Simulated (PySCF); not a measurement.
## NMR shielding calculation, with input and output: C₅₄H₉₄ (part 1 of 2)

- system: C₅₄H₉₄, SMILES c1ccc(CCCCCCCCCCCCCCCCCCCCCCCCCCCCCCCCCCCCCCCCCCc2ccccc2)cc1
- method: GIAO KT3/pcSseg-1 NMR shielding, non-relativistic, gas phase (PySCF 2.14.0)

The geometry comes from this level: GFN2-xTB. Figures and captions count atoms from 1; the log counts them from 0 in places.

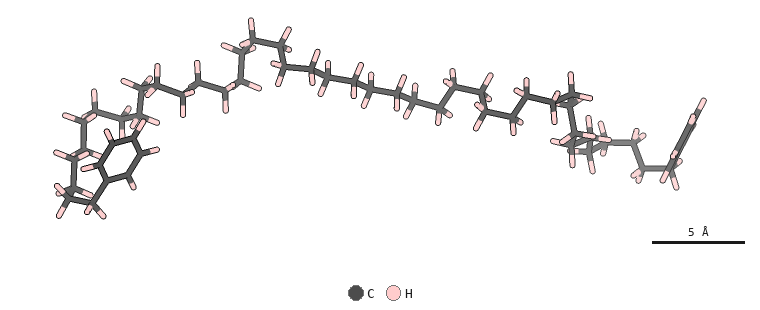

*The structure as given in the input (stick view, seen at a tilt).*

## Summary

| quantity | value |
| --- | --- |
| outcome | converged |
| total energy | −2148.929202 hartree |
| HOMO | −5.96 eV |
| LUMO | −1.03 eV |
| dipole moment | 0.53 D |
| isotropic shielding, C | 47.2 to 159.7 ppm |
| isotropic shielding, H | 24.4 to 31.8 ppm |
| hardware | 8 CPU threads, shared host |
| wall time | 2.3 min (CPU time 12 min) |
| peak memory | 4.7 GiB |

## Input
```
{"job": {"kind": "nmr", "xc": "KT3", "basis": "pcSseg-1", "pop": false}, "charge": 0, "multiplicity": 1}
C     18.063078     1.072607     1.017151
C     18.469939     0.705650    -0.253594
C     18.282986    -0.592684    -0.695651
C     17.691576    -1.543859     0.125267
C     17.459838    -2.949407    -0.352915
C     15.972382    -3.220857    -0.612903
C     15.423582    -2.365872    -1.751380
C     13.973954    -2.697926    -2.108926
C     12.969411    -2.506367    -0.971518
C     12.925692    -1.074780    -0.443460
C     11.803876    -0.878488     0.573683
C     11.833819     0.494811     1.244878
C     11.502596     1.640598     0.291582
C     11.481482     3.002041     0.986471
C     10.374070     3.197595     2.025539
C      8.950425     3.118965     1.456574
C      8.285076     1.755197     1.645402
C      6.820907     1.736254     1.202306
C      6.645321     1.848033    -0.311067
C      5.177910     1.835097    -0.742593
C      4.497831     0.485355    -0.516856
C      3.126057     0.384553    -1.184077
C      2.085953     1.318387    -0.568901
C      0.699153     1.095979    -1.168217
C     -0.342380     2.039284    -0.571291
C     -1.731490     1.814000    -1.163557
C     -2.757045     2.780601    -0.575531
C     -4.186111     2.509204    -1.046049
C     -4.379635     2.785556    -2.536840
C     -5.842397     2.740533    -2.996685
C     -6.297299     1.390840    -3.556673
C     -6.333462     0.230397    -2.561264
C     -7.247997     0.443512    -1.354435
C     -8.715200     0.631156    -1.732326
C     -9.610213     0.687168    -0.496761
C    -11.066200     1.024625    -0.820393
C    -11.770343     0.030874    -1.745897
C    -11.821553    -1.384010    -1.175255
C    -12.652491    -2.347443    -2.024579
C    -14.137857    -1.992085    -2.146563
C    -14.839697    -1.716064    -0.816072
C    -14.804000    -2.898827     0.147980
C    -15.390719    -2.534566     1.508765
C    -15.393993    -3.726962     2.463913
C    -15.744917    -3.341999     3.903906
C    -14.522216    -2.958422     4.752215
C    -13.803746    -1.740596     4.245424
C    -12.619577    -1.852907     3.526589
C    -11.977173    -0.727863     3.039698
C    -12.507469     0.529692     3.270534
C    -13.679109     0.655107     3.998238
C    -14.320751    -0.471215     4.480671
C     17.294835    -1.166339     1.403262
C     17.477135     0.130738     1.846287
H     18.202843     2.086984     1.361222
H     18.936311     1.431677    -0.903770
H     18.602422    -0.871100    -1.690575
H     17.813755    -3.653678     0.405036
H     18.025556    -3.125634    -1.270382
H     15.415244    -3.017796     0.302650
H     15.841379    -4.277233    -0.859944
H     16.038968    -2.526753    -2.641086
H     15.508318    -1.311594    -1.483310
H     13.674865    -2.065939    -2.948887
H     13.922959    -3.737270    -2.444190
H     13.200405    -3.191008    -0.153539
H     11.977870    -2.774918    -1.345758
H     13.876622    -0.827142     0.031763
H     12.783227    -0.394830    -1.284862
H     11.894653    -1.645666     1.347320
H     10.837423    -1.021211     0.083402
H     12.824501     0.663958     1.674283
H     11.113806     0.492001     2.064942
H     10.539006     1.457098    -0.185706
H     12.256470     1.678437    -0.497562
H     11.379792     3.779708     0.224351
H     12.445229     3.153558     1.480286
H     10.523082     4.186142     2.467119
H     10.487286     2.470231     2.830873
H      8.325861     3.863266     1.956936
H      8.978983     3.377378     0.397274
H      8.326916     1.495435     2.706827
H      8.829679     0.985591     1.097585
H      6.371857     0.801519     1.543142
H      6.286789     2.557465     1.686788
H      7.171299     1.022418    -0.797378
H      7.096758     2.779800    -0.657255
H      4.643192     2.614357    -0.196629
H      5.124385     2.078071    -1.807174
H      5.140570    -0.301139    -0.920932
H      4.382164     0.302937     0.552969
H      2.768523    -0.644645    -1.093127
H      3.224468     0.605870    -2.249802
H      2.043514     1.149194     0.509999
H      2.381133     2.356488    -0.731745
H      0.746325     1.247818    -2.249594
H      0.390929     0.061969    -0.993054
H     -0.038755     3.073254    -0.753444
H     -0.382925     1.893051     0.511270
H     -1.680729     1.943384    -2.246130
H     -2.046781     0.786622    -0.964648
H     -2.726110     2.701504     0.514355
H     -2.478064     3.804056    -0.838632
H     -4.444139     1.475815    -0.812794
H     -4.863324     3.155812    -0.481390
H     -3.978187     3.781446    -2.741576
H     -3.799803     2.073116    -3.125138
H     -6.493211     3.039937    -2.174003
H     -5.977405     3.475788    -3.794370
H     -7.293435     1.518095    -3.986024
H     -5.628687     1.111899    -4.375974
H     -6.669093    -0.661256    -3.098692
H     -5.320824     0.030334    -2.206468
H     -6.909538     1.306885    -0.779937
H     -7.162506    -0.431760    -0.704070
H     -9.022873    -0.196839    -2.373399
H     -8.836474     1.558104    -2.295732
H     -9.225612     1.454019     0.181468
H     -9.560210    -0.266223     0.032419
H    -11.101461     2.013605    -1.285433
H    -11.625276     1.082528     0.117300
H    -11.274415     0.012298    -2.718075
H    -12.787538     0.393198    -1.905818
H    -10.807243    -1.784697    -1.115501
H    -12.219781    -1.347772    -0.159846
H    -12.559673    -3.348997    -1.598762
H    -12.228569    -2.385943    -3.031739
H    -14.246684    -1.111478    -2.783630
H    -14.642960    -2.820110    -2.651178
H    -15.881719    -1.457215    -1.022489
H    -14.382596    -0.849803    -0.334786
H    -15.356951    -3.736956    -0.282981
H    -13.772211    -3.221102     0.294883
H    -16.414696    -2.173350     1.384575
H    -14.803056    -1.721804     1.937109
H    -16.118743    -4.458720     2.098864
H    -14.413594    -4.208148     2.449974
H    -16.230899    -4.188657     4.394982
H    -16.456055    -2.513652     3.893225
H    -14.865217    -2.772250     5.773723
H    -13.833546    -3.806242     4.777102
H    -12.198342    -2.831548     3.342192
H    -11.058070    -0.832121     2.481309
H    -12.008377     1.408166     2.887731
H    -14.092635     1.634207     4.193147
H    -15.236039    -0.366984     5.046902
H     16.842660    -1.898878     2.057938
H     17.165848     0.407108     2.843389
```

The first line tells a small driver script what to run in PySCF; the rest is the geometry in Å.

Launched with:
```bash
OMP_NUM_THREADS=8 python <driver script> task.json out
```

## Output
```
start: PBE on a coarse grid of 109250 points
cycle   1  E = -2109.7868028345  dE =  4.307e+00  |g| = 1.765e+00  |ddm| = 1.102e+01
cycle   2  E = -2108.5834516561  dE =  1.203e+00  |g| = 2.758e+00  |ddm| = 4.891e+00
cycle   3  E = -2110.6829224720  dE = -2.099e+00  |g| = 1.983e-01  |ddm| = 3.278e+00
cycle   4  E = -2110.6894098878  dE = -6.487e-03  |g| = 1.123e-01  |ddm| = 3.536e-01
cycle   5  E = -2110.6921081011  dE = -2.698e-03  |g| = 5.272e-02  |ddm| = 1.583e-01
cycle   6  E = -2110.6928488520  dE = -7.408e-04  |g| = 1.656e-02  |ddm| = 7.014e-02
cycle   7  E = -2110.6929168374  dE = -6.799e-05  |g| = 3.216e-03  |ddm| = 1.921e-02
final grid: 966417 points
cycle   8  E = -2148.9284571529  dE = -1.401e-01  |g| = 4.637e-02  |ddm| = 1.213e+00
cycle   9  E = -2148.9290527104  dE = -5.956e-04  |g| = 2.420e-02  |ddm| = 1.207e-01
cycle  10  E = -2148.9291421495  dE = -8.944e-05  |g| = 1.428e-02  |ddm| = 3.527e-02
cycle  11  E = -2148.9291956039  dE = -5.345e-05  |g| = 4.650e-03  |ddm| = 1.983e-02
cycle  12  E = -2148.9291999633  dE = -4.359e-06  |g| = 2.065e-03  |ddm| = 7.223e-03
cycle  13  E = -2148.9291987474  dE =  1.216e-06  |g| = 2.925e-04  |ddm| = 2.379e-03
cycle  14  E = -2148.9292023711  dE = -3.624e-06  |g| = 1.667e-04  |ddm| = 4.536e-04
cycle  15  E = -2148.9292015705  dE =  8.007e-07  |g| = 5.471e-05  |ddm| = 2.202e-04
converged SCF energy = -2148.9292015705

GIAO shielding tensors (ppm)
atom      isotropic    diamagn.    paramagn.     s11        s22        s33       span
  0 C       65.014     242.886    -177.873    -33.905     54.777    174.169    208.075
  1 C       63.208     238.482    -175.273    -36.651     54.471    171.805    208.455
  2 C       60.771     221.454    -160.682    -37.252     61.668    157.899    195.151
  3 C       48.279     245.157    -196.877    -39.724     11.184    173.378    213.101
  4 C      142.873     248.308    -105.435    132.581    138.449    157.588     25.007
  5 C      150.247     238.905     -88.658    137.973    145.564    167.203     29.230
  6 C      155.447     260.231    -104.784    136.102    161.102    169.137     33.035
  7 C      150.639     258.125    -107.486    142.113    149.958    159.845     17.732
  8 C      153.088     260.101    -107.014    136.146    151.221    171.896     35.750
  9 C      153.877     276.408    -122.531    143.104    152.061    166.468     23.364
 10 C      149.223     262.451    -113.228    136.613    145.974    165.081     28.468
 11 C      152.960     264.988    -112.028    136.802    156.952    165.126     28.324
 12 C      155.550     256.271    -100.721    143.644    155.782    167.224     23.579
 13 C      148.277     251.021    -102.744    140.655    145.685    158.491     17.836
 14 C      155.758     251.497     -95.739    144.843    147.289    175.142     30.299
 15 C      151.620     251.716    -100.096    134.792    149.618    170.449     35.656
 16 C      146.343     267.081    -120.739    130.220    141.767    167.041     36.822
 17 C      149.584     261.264    -111.680    132.066    151.719    164.968     32.902
 18 C      149.882     267.547    -117.665    133.329    151.617    164.699     31.370
 19 C      150.057     262.208    -112.150    134.224    150.184    165.764     31.539
 20 C      149.796     266.402    -116.606    132.367    150.889    166.130     33.763
 21 C      147.260     262.717    -115.457    134.312    142.615    164.854     30.542
 22 C      148.598     266.676    -118.077    127.481    149.889    168.425     40.944
 23 C      146.128     264.965    -118.837    126.070    142.299    170.016     43.945
 24 C      146.031     265.253    -119.222    125.833    142.203    170.055     44.222
 25 C      148.687     265.208    -116.521    127.706    150.018    168.335     40.629
 26 C      146.623     261.362    -114.739    133.519    141.615    164.736     31.218
 27 C      145.319     264.828    -119.509    129.078    141.652    165.226     36.149
 28 C      150.099     257.278    -107.179    134.843    146.603    168.853     34.010
 29 C      156.274     257.522    -101.247    145.270    147.457    176.096     30.827
 30 C      151.816     256.788    -104.972    140.049    148.531    166.867     26.819
 31 C      153.491     261.570    -108.080    144.264    152.346    163.863     19.599
 32 C      153.873     266.860    -112.987    135.469    151.953    174.197     38.728
 33 C      155.031     267.592    -112.561    146.107    152.183    166.802     20.694
 34 C      152.931     257.026    -104.095    135.653    150.027    173.113     37.461
 35 C      150.745     255.856    -105.111    143.577    148.919    159.737     16.160
 36 C      158.134     257.204     -99.070    144.251    159.300    170.852     26.601
 37 C      159.711     253.105     -93.393    147.177    160.978    170.979     23.803
 38 C      156.138     246.522     -90.384    142.937    155.634    169.843     26.906
 39 C      156.457     244.569     -88.112    143.332    156.235    169.803     26.471
 40 C      155.215     244.044     -88.829    139.161    152.127    174.358     35.197
 41 C      152.936     238.265     -85.329    134.920    152.666    171.221     36.301
 42 C      148.421     238.911     -90.490    129.151    144.322    171.791     42.640
 43 C      149.301     232.513     -83.212    135.004    145.671    167.227     32.223
 44 C      149.058     236.612     -87.554    145.725    147.650    153.800      8.075
 45 C      141.146     232.336     -91.190    132.623    137.774    153.040     20.417
 46 C       47.159     267.448    -220.289    -41.401      9.177    173.700    215.101
```

Hardware used: 8 threads of Arm Neoverse V1. The machine was shared with other jobs.
